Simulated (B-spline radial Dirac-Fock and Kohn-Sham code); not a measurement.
Rutherfordium (Z = 104). Computed with a B-spline radial code: a Dirac–Hartree–Slater potential of the neutral atom, no hole, surface-current nucleus.

What should this plot look like? L3-subshell internal conversion coefficients against transition energy, at the marked points and joined by straight lines (also across edges).

E1 goes from 1.71 at 27.1 keV to 8.15 × 10⁻⁶ at 2000 keV; E2 goes from 6310 at 27.1 keV to 1.82 × 10⁻⁵ at 2000 keV; E3 goes from 392000 at 27.1 keV to 3.96 × 10⁻⁵ at 2000 keV; E4 goes from 5.17 × 10⁶ at 27.1 keV to 8.44 × 10⁻⁵ at 2000 keV.

Here it is:

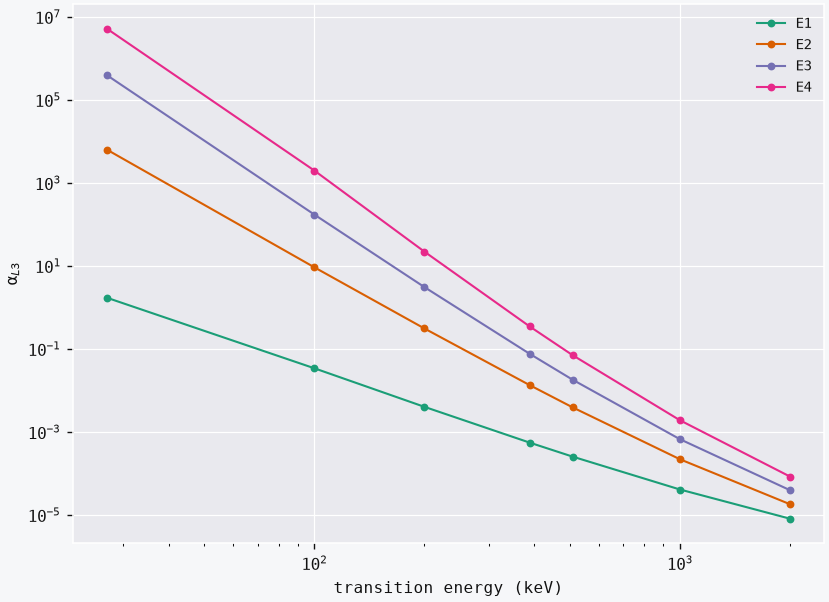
